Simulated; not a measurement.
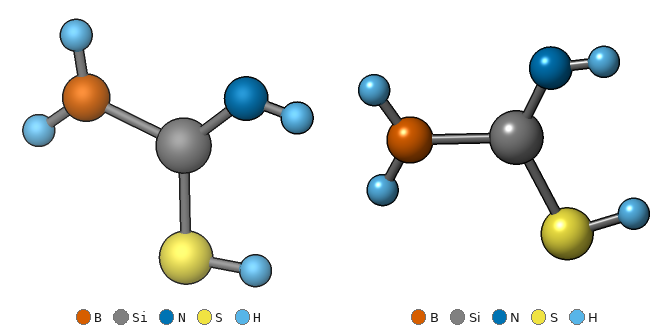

The same structure drawn twice, from different directions.

The computed structure is the end point of a PBE0-D4/def2-TZVP optimisation. No frequency run is at hand to confirm it as a minimum.

Description:

Formula BH4NSSi. SMILES: `[H]/N=[Si](/B)S`. It has no ring. Among its groups: B–H bond. All atoms lie on one plane. Coordination: 1 B trigonal planar; 1 Si trigonal planar; 1 N bent; 1 S bent.

A run of the PBE0-D4/def2-TZVP relaxation behind this (8 atoms in its input) took 2.7 min on 2 threads of Arm Neoverse V2. The host was shared, and the program was a development build.
